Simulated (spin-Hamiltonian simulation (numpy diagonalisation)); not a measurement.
# EPR spectrum of Pb³⁺

A spin Hamiltonian for Pb³⁺ (an ion with a single 6s electron), solved numerically at 9.3 GHz and averaged over a powder, gives this EPR spectrum. It is a simulation with set parameters, not a fit to a sample.

Parameters: spin S = 1/2; g = 2.0306, 2.0261 and 2.0291 along x, y and z; A(²⁰⁷Pb) = 34620 MHz (enriched in ²⁰⁷Pb); four neighbouring Ga atoms with an isotropic coupling of 25.2 MHz and a dipolar one of 0.670 MHz to ⁶⁹Ga; line width 7.5 mT from peak to peak.

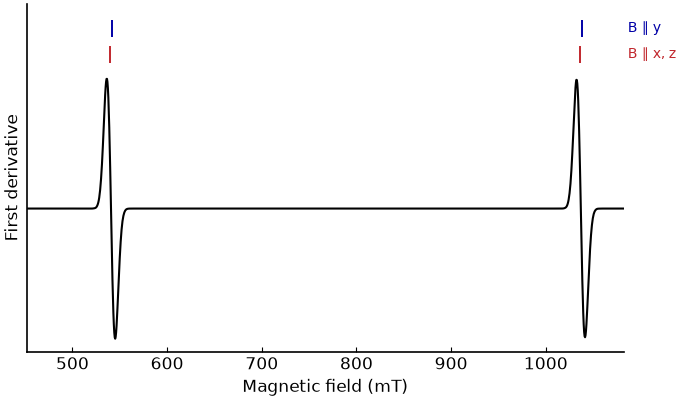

The marks above the curve show where single crystallites absorb with the field along the named axis, the nucleus included.

**Where do ²⁰⁷Pb atoms absorb, and why not evenly on both sides of 328 mT?** At 540.6 and 1036.7 mT for a field along z. The hyperfine coupling of 34.6 GHz isn't small beside the microwave quantum of 9.3 GHz, so electron and nuclear spin don't follow the field separately.
